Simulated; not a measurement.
# What other settings do to the phonons of (MgO)2(LiF)1 [001] superlattice, started as rocksalt type

Aim: a phonon run on (MgO)2(LiF)1 [001] superlattice, started as rocksalt type at the usual settings, then tests of other inputs against it.

Main program and level: unnamed code; DFT LDA, scalar-relativistic, plane waves, PAW.

The structure was built from a prototype and need not be the compound's stable phase.

## 1. Starting point

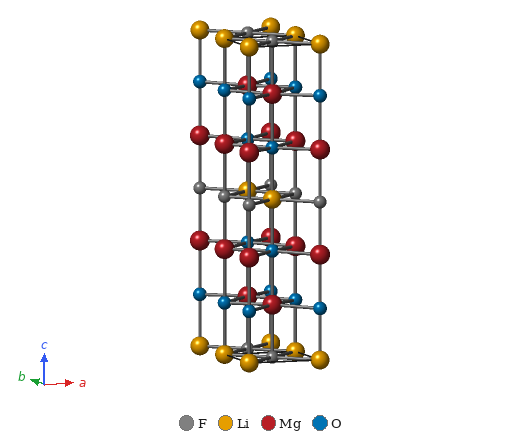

Start, viewed slightly off an axis; fluorine grey, lithium orange, magnesium red, oxygen blue. 1×2×1 cells are drawn. This picture shows the conventional cell, with its axes. Some periodic images of atoms are drawn too.

## 2. Zone-centre response

The cell comes from relaxations at this level that are not shown. The zone centre is the only wavevector solved here; it holds the modes that light can see, as far as symmetry allows. The response to a homogeneous field gives the Born charges and the dielectric tensor, and its change with displacement the Raman tensors.

input.yaml

```yaml
crystal:
  lattice:
    - [2.0510246597, 2.0510246597, 0.0]
    - [-2.0510246597, 2.0510246597, 0.0]
    - [2.0510246597, 0.0, 6.1517689478]
  atoms:
    - { symbol: F, position: [0.1666666667, 0.8333333333, 0.6666666667] }
    - { symbol: Li, position: [0.6666666667, 0.3333333333, 0.6666666667] }
    - { symbol: Mg, position: [0.0002540397, -0.0002540397, -0.0005080794] }
    - { symbol: Mg, position: [0.3330792936, 0.6669207064, 0.3338414128] }
    - { symbol: O, position: [0.5032921946, 0.4967078054, -0.0065843892] }
    - { symbol: O, position: [0.8300411387, 0.1699588613, 0.3399177226] }
kpoints:
  mp_grid: { grid: [8, 8, 8] }
hamiltonian:
  xc: lda
scf:
  occupations: { method: fixed }
output:
  eigenvalues: true
phonons:
  method: dfpt
  dielectric: true
  rigid_motions: translations
  raman: true
```

Run with:

```
$ dft run input.yaml --threads 8 --pin off --max-ram 14336MiB --backend cpu --events-out ev --progress --plain --runs-dir out
```

Numbers of over 12 decimals in the logs are rounded to 6 here.

What it wrote:

```text
Warning: crystal.symmetry: narrowed to the stabiliser of the run's FFT grids — unitary ops 16 → 4. A phonons.method: dfpt run fills in the rows of the dynamical matrix that it does not solve by its symmetry operations, which is exact only for operations that map its FFT grids onto themselves: filled in by any other, the frequencies could depend on the order in which like atoms are typed, or, by more than the grids' own error, on where the crystal sits among the grids' points. Excluded: 12 operations. The run can therefore solve more perturbations, solve them on more k-points, or both, and cost more. [rest of the remark cut]
Engine: dft, x86_64-unknown-linux-gnu
Pseudopotentials: kind: paw
Pseudopotential: F, paw, valence charge 7, recommended cutoff 420 eV (normal), F.paw
Pseudopotential: Li, paw, valence charge 3, recommended cutoff 420 eV (normal), Li.paw
Pseudopotential: Mg, paw, valence charge 10, recommended cutoff 420 eV (normal), Mg.paw
Pseudopotential: O, paw, valence charge 6, recommended cutoff 420 eV (normal), O.paw
Functional definition: SPW92
  exchange = slater_x
  correlation = pw_c
Crystal: 6 atoms, lattice volume = 51.757 Å³
Basis set: ecut = 420 eV, 977 PW (Γ), exchange–correlation on 48×48×90 points (8 copies of the dense FFT grid, shifted against one another)
Bands: 27, of which v1, the nominal top of the filled ones, is band 21 counted from 1 (20 counted from 0)
Symmetry: 16 space group operations
k-points: 260 of 512 (irreducible under 1 space group operation, time reversal used)
Non-local potential: F, projectors of the file, l = 0: 2, l = 1: 2, l = 2: 1
Non-local potential: Li, projectors of the file, l = 0: 3, l = 1: 2, l = 2: 1
Non-local potential: Mg, projectors of the file, l = 0: 3, l = 1: 2, l = 2: 1
Non-local potential: O, projectors of the file, l = 0: 2, l = 1: 2, l = 2: 1
PAW form: soft (Blöchl's): semilocal exchange-correlation on the pseudo side does not see the compensation charge
PAW frozen core: F, regenerated for the run's functional, and the local potential with it (the file was generated under x = pbe(κ = 0.804, μ = 0.219515), c = pbe(β = 0.066725))
PAW frozen core: Mg, regenerated for the run's functional, and the local potential with it (the file was generated under x = pbe(κ = 0.804, μ = 0.219515), c = pbe(β = 0.066725))
PAW frozen core: O, regenerated for the run's functional, and the local potential with it (the file was generated under x = pbe(κ = 0.804, μ = 0.219515), c = pbe(β = 0.066725))
PAW one-centre angular grid: F, 110 points (default); XC on 64 Gauss nodes
PAW one-centre angular grid: Li, 110 points (default); XC on 64 Gauss nodes
PAW one-centre angular grid: Mg, 110 points (default); XC on 64 Gauss nodes
PAW one-centre angular grid: O, 110 points (default); XC on 64 Gauss nodes
Initial density: superposition of atomic densities (neutral atoms: chi_scale 0, normalization atom), corrected by the library's trained network
Initial wavefunctions: pseudopotential atomic-orbital guess
Functional: x = slater, c = lda
SCF iter   1: F=—  HF=-5918.663510 eV  |F-HF|=—  |Δ(HF+E_count)|=         —  Δρ=2.03e-2  dr2=1.86e-1  ethr=1.77e-3  ⟨swp⟩=5.0  Hψ=29187  notcnv=0  defer=1019
preconditioner: auto → none  [insulator: Δε(μ)=5.209 eV  Ē_g=17.233 eV  n_scr=12 (ndim 8)  ℏωp=25.3 eV  f_vac=0.000  ε∞_Penn≈3.2]
SCF iter   2: F=—  HF=-5918.606255 eV  |F-HF|=—  |Δ(HF+E_count)|=   5.73e-2  Δρ=1.06e-2  dr2=3.27e-2  ethr=4.44e-4  ⟨swp⟩=2.0  Hψ=12461  notcnv=0  defer=1015
SCF iter   3: F=—  HF=-5918.594774 eV  |F-HF|=—  |Δ(HF+E_count)|=   1.15e-2  Δρ=2.23e-3  dr2=1.56e-3  ethr=7.78e-5  ⟨swp⟩=2.0  Hψ=10032  notcnv=0  defer=1040
SCF iter   4: F=—  HF=-5918.593820 eV  |F-HF|=—  |Δ(HF+E_count)|=   9.54e-4  Δρ=1.06e-3  dr2=3.45e-4  ethr=3.72e-6  ⟨swp⟩=2.0  Hψ=12180  notcnv=0  defer=1040
SCF iter   5: F=—  HF=-5918.593705 eV  |F-HF|=—  |Δ(HF+E_count)|=   1.15e-4  Δρ=2.23e-4  dr2=1.03e-5  ethr=8.21e-7  ⟨swp⟩=2.0  Hψ=11747  notcnv=0  defer=859
SCF iter   6: F=—  HF=-5918.593698 eV  |F-HF|=—  |Δ(HF+E_count)|=   7.13e-6  Δρ=5.34e-5  dr2=1.26e-6  ethr=2.46e-8  ⟨swp⟩=2.0  Hψ=11703  notcnv=0  defer=307
SCF iter   7: F=—  HF=-5918.593698 eV  |F-HF|=—  |Δ(HF+E_count)|=   5.89e-7  Δρ=1.04e-5  dr2=2.68e-8  ethr=3.00e-9  ⟨swp⟩=2.2  Hψ=9689  notcnv=0  defer=300
SCF iter   8: F=—  HF=-5918.593698 eV  |F-HF|=—  |Δ(HF+E_count)|=   5.74e-9  Δρ=2.72e-6  dr2=1.62e-9  ethr=6.38e-11  ⟨swp⟩=2.0  Hψ=11100  notcnv=0  defer=300
SCF iter   9: F=-5918.593698 eV  HF=-5918.593698 eV  |F-HF|=2.09e-11  |Δ(HF+E_count)|=   1.64e-9  Δρ=3.51e-7  dr2=2.50e-11  ethr=1.00e-12  ⟨swp⟩=10.0  Hψ=46274  notcnv=0
SCF 1 converged in 9 iterations: F = -5918.593698 eV  dr2 = 2.50e-11
  greatest PAW one-centre occupation: 1.001 electrons in one spin orbital (limit 2), on the Mg atom at site 3 (counted from 0), in its partial waves of l = 1
NSCF: frozen V_eff on 3 k-points
DFPT response loops at Γ: preconditioner auto → none (the input reference at scf.mixing.eps_inf says where Resta's filter doesn't serve); β = 0.50; Broyden in place of MSR1
── the response to a field inside a basis, on 10×10×8 k-points: an SCF that follows is theirs, and a resumed run solves both again ──
Bands: 22, of which v1, the nominal top of the filled ones, is band 21 counted from 1 (20 counted from 0)
k-points: 220 of 800 (irreducible under 4 space group operations)
Initial density: handed on by an earlier stage of this run
Initial wavefunctions: pseudopotential atomic-orbital guess (no wavefunctions were taken with the density)
Eigensolver: Dense (220 Hₖ)
SCF iter   1: F=—  HF=-5918.592719 eV  |F-HF|=—  |Δ(HF+E_count)|=         —  Δρ=8.54e-4  dr2=6.64e-5  ethr=1.00e-1
preconditioner: auto → none  [insulator: Δε(μ)=5.722 eV  Ē_g=14.672 eV  n_scr=12 (ndim 8)  ℏωp=25.3 eV  f_vac=0.000  ε∞_Penn≈4.0]
SCF iter   2: F=—  HF=-5918.592693 eV  |F-HF|=—  |Δ(HF+E_count)|=   2.63e-5  Δρ=3.41e-4  dr2=2.12e-5  ethr=1.58e-7
SCF iter   3: F=—  HF=-5918.592688 eV  |F-HF|=—  |Δ(HF+E_count)|=   4.85e-6  Δρ=1.76e-4  dr2=3.10e-6  ethr=5.05e-8
SCF iter   4: F=—  HF=-5918.592687 eV  |F-HF|=—  |Δ(HF+E_count)|=   1.25e-6  Δρ=1.22e-5  dr2=3.33e-8  ethr=7.38e-9
SCF iter   5: F=—  HF=-5918.592687 eV  |F-HF|=—  |Δ(HF+E_count)|=   1.27e-9  Δρ=7.17e-6  dr2=1.60e-8  ethr=7.93e-11
SCF iter   6: F=—  HF=-5918.592687 eV  |F-HF|=—  |Δ(HF+E_count)|=   3.14e-9  Δρ=2.01e-6  dr2=1.37e-9  ethr=3.82e-11
SCF iter   7: F=-5918.592687 eV  HF=-5918.592687 eV  |F-HF|=2.55e-11  |Δ(HF+E_count)|=  2.99e-10  Δρ=4.10e-7  dr2=4.75e-11  ethr=3.25e-12
SCF 1 converged in 7 iterations: F = -5918.592687 eV  dr2 = 4.75e-11
DFPT response loops at Γ: mixed as the last ones told, above
DFPT response loops at Γ: mixed as the last ones told, above
SCF converged after 9 iterations
Free energy (F): -5918.593698 eV
Harris-Foulkes:  -5918.593698 eV  (|F-HF|=2.09e-11)
Internal energy: -5918.593698 eV  (E = F + TS)
E sigma→0 (E₀):  -5918.593698 eV
Fermi energy:    6.731520 eV
--- Per-component energies (eV) ---
  E_band       = -705.647966
  E_kinetic    = 740.947628
  E_local      = -3995.488220  (includes V_loc(G=0)·N_el)
  E_nonlocal   = 334.260621
  E_hartree    = 1403.373253
  E_xc         = -297.834548
  E_vxc        = -384.892752  (∫ρ·V_xc dr)
  E_paw        = -1042.281005  (= ΣΔE_a)
  E_vpaw       = -207.228976  (= ΣTr[D̂ρ^β])
  E_aug_tail   = 0.007322  (compensation charges beyond the density's cutoff)
  E_ewald      = -3062.186803
  E_core_change = 0.608053  (= ΣΔE_core)
  E_smearing   = -0.000000  (= −TS)
  E_closure    = 0.000000  (closes the sum)
  Σ components = -5918.593698   (vs F -5918.593698, Δ=0.00e0)
--- Band table (eV; the first three rows and the last of 260) ---
  k-point 0: bands = [... 17 lower, 6.0133, 6.2230, 6.7315, 6.7315, 12.1938, 16.2863, 17.0757, 17.3587, ... 2 higher]
  k-point 1: bands = [... 17 lower, 6.0210, 6.1562, 6.7228, 6.7228, 12.3143, 15.9414, 17.0026, 17.6303, ... 2 higher]
  k-point 2: bands = [... 17 lower, 6.0420, 6.0420, 6.7009, 6.7009, 12.6506, 15.3011, 16.8605, 18.0543, ... 2 higher]
  k-point 259: bands = [... 17 lower, 4.6411, 4.9791, 5.6080, 5.7686, 16.6762, 16.7994, 17.4784, 18.1657, ... 2 higher]
--- Phonons (Γ-DFPT): 12 representative perturbations + reference, on 260 of 512 k-points (Σ response iterations 42) ---
  ASR residual: 1.576e-4 → 0.000e0 eV/Å²; symmetrization residual: 1.732e-6 eV/Å²
  The last average, over the group as it would stand without the narrowing to the FFT grids, took up to 3.036e-7 eV/Å² of the zone centre's force constants
  ASR residual per site (eV/Å²): 7.90e-5 5.04e-5 1.58e-4 1.58e-4 8.65e-5 8.65e-5
  Γ frequencies (cm⁻¹): 0.00 0.00 0.00 220.84 220.84 248.64 248.64 286.87 286.87 364.57 381.46 398.09 457.51 457.51 476.93 476.93 543.27 545.73
  ε∞ (high-frequency dielectric tensor):
        2.850485     0.000000     0.000000
        0.000000     2.850485     0.000000
        0.000000     0.000000     2.761447
  ε⁰ (static dielectric tensor: ions relaxed, cell fixed):
       10.201595     0.000000     0.000000
        0.000000    10.201595     0.000000
        0.000000     0.000000     9.164307
  ε⁰ − ε∞ (ionic part):
        7.351110     0.000000     0.000000
        0.000000     7.351110     0.000000
        0.000000     0.000000     6.402860
  softest optical mode at Γ: 220.84 cm⁻¹; the repairs (sum rule, projections) moved no ω² at Γ by more than (1.85 cm⁻¹)²
  Born effective charges Z* (e; rows j = field, columns β = displacement):
    site 0:
        -1.08968    0.00000    0.00000
         0.00000   -1.08968    0.00000
         0.00000    0.00000   -1.51504
    site 1:
         1.02681    0.00000    0.00000
         0.00000    1.02681    0.00000
         0.00000    0.00000    1.20240
    site 2:
         1.97170    0.00000    0.00000
        -0.00000    1.97170    0.00000
         0.00000    0.00000    1.80400
    site 3:
         1.97170    0.00000   -0.00000
        -0.00000    1.97170    0.00000
         0.00000    0.00000    1.80400
    site 4:
        -1.94026   -0.00000    0.00000
        -0.00000   -1.94026    0.00000
        -0.00000    0.00000   -1.64769
    site 5:
        -1.94026   -0.00000   -0.00000
         0.00000   -1.94026    0.00000
         0.00000    0.00000   -1.64769
  Z* charge neutrality: 2.367e-3 e pre-enforcement
  solved inside a basis spanned on kpoints, on 10×10×8 k-points: ε∞ is read to err by 6.5e-3, Z* by 1.1e-2 e (field_mesh: kpoints solves on kpoints); Z* is corrected for what the basis lacks
  Raman tensors (in the event stream and the table raman_tensors.tsv): an entry may err by 1.3e-2 Å², one of the second-order susceptibility by 2.5e-20 pm/V (basis, points and sum rule); their sum over the sites missed zero by 2.776e-17 Å² ahead of its enforcement
  optical modes at Γ without the LO–TO term, one row a degenerate level:
      ω (cm⁻¹)  modes    IR ((D/Å)²/amu)  static Raman (Å⁴/amu)  depolarisation
        220.84      2             6.2763                 0.0000               —
        248.64      2             0.0000                 0.0081           0.750
        286.87      2             4.9567                 0.0000               —
        364.57      1            15.7866                 0.0000               —
        381.46      1             0.0000                 1.2664           0.042
        398.09      1             5.7846                 0.0000               —
        457.51      2            35.1360                 0.0000               —
        476.93      2             0.0000                 0.1149           0.750
        543.27      1             0.0305                 0.0000               —
        545.73      1             0.0000                 0.0480           0.224
  optical modes at Γ + LO–TO along q̂ = [1.0000, 0.0000, 0.0000]:
      ω (cm⁻¹)  modes    IR ((D/Å)²/amu)  static Raman (Å⁴/amu)  depolarisation
        220.84      1             3.1382                 0.0000               —
        243.76      1             0.1441                 0.0000               —
        248.64      2             0.0000                 0.0081           0.750
        286.87      1             2.4783                 0.0000               —
        312.38      1             0.3590                 0.0000               —
        364.57      1            15.7866                 0.0000               —
        381.46      1             0.0000                 1.2664           0.042
        398.09      1             5.7846                 0.0000               —
        457.51      1            17.5680                 0.0000               —
        476.93      2             0.0000                 0.1149           0.750
        543.27      1             0.0305                 0.0000               —
        545.73      1             0.0000                 0.0480           0.224
        720.11      1            22.6814                 0.0000               —
  optical modes at Γ + LO–TO along q̂ = [0.0000, 1.0000, 0.0000]:
      ω (cm⁻¹)  modes    IR ((D/Å)²/amu)  static Raman (Å⁴/amu)  depolarisation
        220.84      1             3.1382                 0.0000               —
        243.76      1             0.1441                 0.0000               —
        248.64      2             0.0000                 0.0081           0.750
        286.87      1             2.4783                 0.0000               —
        312.38      1             0.3590                 0.0000               —
        364.57      1            15.7866                 0.0000               —
        381.46      1             0.0000                 1.2664           0.042
        398.09      1             5.7846                 0.0000               —
        457.51      1            17.5680                 0.0000               —
        476.93      2             0.0000                 0.1149           0.750
        543.27      1             0.0305                 0.0000               —
        545.73      1             0.0000                 0.0480           0.224
        720.11      1            22.6814                 0.0000               —
  optical modes at Γ + LO–TO along q̂ = [0.0000, 0.0000, 1.0000]:
      ω (cm⁻¹)  modes    IR ((D/Å)²/amu)  static Raman (Å⁴/amu)  depolarisation
        220.84      2             6.2763                 0.0000               —
        248.64      2             0.0000                 0.0081           0.750
        286.87      2             4.9567                 0.0000               —
        381.46      1             0.0000                 1.2664           0.042
        388.86      1             0.0287                 0.0000               —
        457.51      2            35.1360                 0.0000               —
        476.93      2             0.0000                 0.1149           0.750
        542.88      1             0.0256                 0.0000               —
        545.73      1             0.0000                 0.0480           0.224
        680.41      1            21.5474                 0.0000               —
```

Wall time 1.8 min (8 threads of AMD EPYC 9R45, shared host); peak memory 3 GiB; 13 min of CPU time.

In the SCF lines HF is the Harris–Foulkes energy and dr2 the Hartree energy of the density residual, in eV; the loop may stop once dr2 is under the threshold and the program's other checks hold. Hψ counts applications of the Hamiltonian.

This step gave:

- gap on the k-mesh: 5.462 eV
- volume per atom: 8.626 Å³
- sum-rule residual before enforcement: 1.58e-4 eV/Å²
- miss of the charge sum rule: 0.002367 e
- estimated error of the dielectric tensor: 0.006481
- estimated error of the Born charges: 0.01101 e
- point group: 4/mmm
- highest optical mode at the zone centre (no LO-TO term): 545.7 cm⁻¹
- lowest optical zone-centre mode: 220.8 cm⁻¹
- mean high-frequency dielectric constant: 2.821
- largest Born charge (third of the trace): 1.916 e
- mean static dielectric constant: 9.856
- top of the zone-centre spectrum with the field: 720.1 cm⁻¹

Without the LO-TO term. Patterns of degenerate modes are one choice out of their space. The modes at Γ (shares of kinetic energy by element, %):

| mode | frequency (cm⁻¹) | symmetry | F % | Li % | Mg % | O % |
| --- | --- | --- | --- | --- | --- | --- |
| 1 | 0.0 | acoustic | 18 | 7 | 46 | 30 |
| 2 | 0.0 | acoustic | 18 | 7 | 46 | 30 |
| 3 | 0.0 | acoustic | 18 | 7 | 46 | 30 |
| 4 | 220.8 | Eu | 81 | 3 | 13 | 3 |
| 5 | 220.8 | Eu | 81 | 3 | 13 | 3 |
| 6 | 248.6 | Eg | 0 | 0 | 72 | 28 |
| 7 | 248.6 | Eg | 0 | 0 | 72 | 28 |
| 8 | 286.9 | Eu | 0 | 91 | 6 | 2 |
| 9 | 286.9 | Eu | 0 | 91 | 6 | 2 |
| 10 | 364.6 | A2u | 47 | 2 | 40 | 11 |
| 11 | 381.5 | A1g | 0 | 0 | 74 | 26 |
| 12 | 398.1 | A2u | 16 | 50 | 0 | 34 |
| 13 | 457.5 | Eu | 1 | 0 | 35 | 64 |
| 14 | 457.5 | Eu | 1 | 0 | 35 | 64 |
| 15 | 476.9 | Eg | 0 | 0 | 28 | 72 |
| 16 | 476.9 | Eg | 0 | 0 | 28 | 72 |
| 17 | 543.3 | A2u | 20 | 42 | 14 | 25 |
| 18 | 545.7 | A1g | 0 | 0 | 26 | 74 |

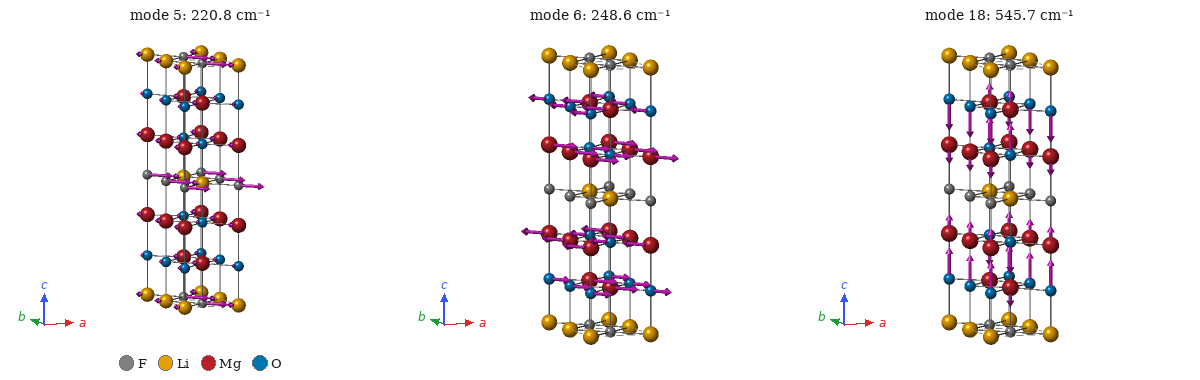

Displacement patterns of modes 5, 6 and 18 at Γ; arrows are exaggerated. 1×2×1 conventional cells are drawn. Some periodic images of atoms are drawn too.

Before it was imposed, the acoustic sum rule was missed by 1.6e-4 eV/Å² and the charge sum rule by 0.0024 e. Small misses are needed for a sound result but don't prove that mesh and cutoff are converged. The lowest optical mode is real, 221 cm⁻¹.

(Part 1 of 2 ends here.)

[Logs are printed without paths, hosts, clocks, repeated set-up lines and the standing remarks that a program may print on its own settings, such as how far it seeks lower states.]

[Hosts, paths, dates, database ids (printed as entryN), source tags and the programs' standing remarks are cut or masked in the printed files.]
